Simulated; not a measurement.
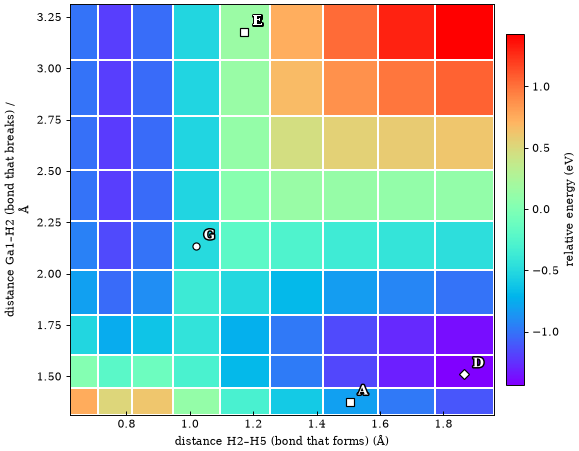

The reacting system GaH5O3 (fragments GaH₅O₃ where the first distance is long, GaH₃O₃ + H₂ where the second is long). Coordinates scanned: (1) distance H2–H5 (bond that forms); (2) distance Ga1–H2 (bond that breaks). Relaxed at each point: all other coordinates. Grid: 9 × 9 points. Points are written as (first, second). All energies are given in eV relative to a guessed transition structure relaxed with its forming and breaking bonds held. Energies and slopes of some neighbouring points disagree (a jump in structure or state, or too coarse a mesh). The reference is spin-restricted, so regions where a bond is pulled apart into radicals lie too high. Level of theory: RKS PBE0-D4/def2-SVP.

Drawn: one coloured cell a grid point, lettered points.

Q: Rank the lettered points by energy, lowest first.

A: D (−1.43 eV), A (−0.82 eV), G (−0.50 eV), E (0.15 eV).

Cost: the run behind this (9 atoms in its input) took 40 min of wall time on one thread of Arm Neoverse V1. The host was shared with other jobs. The program was a development build.
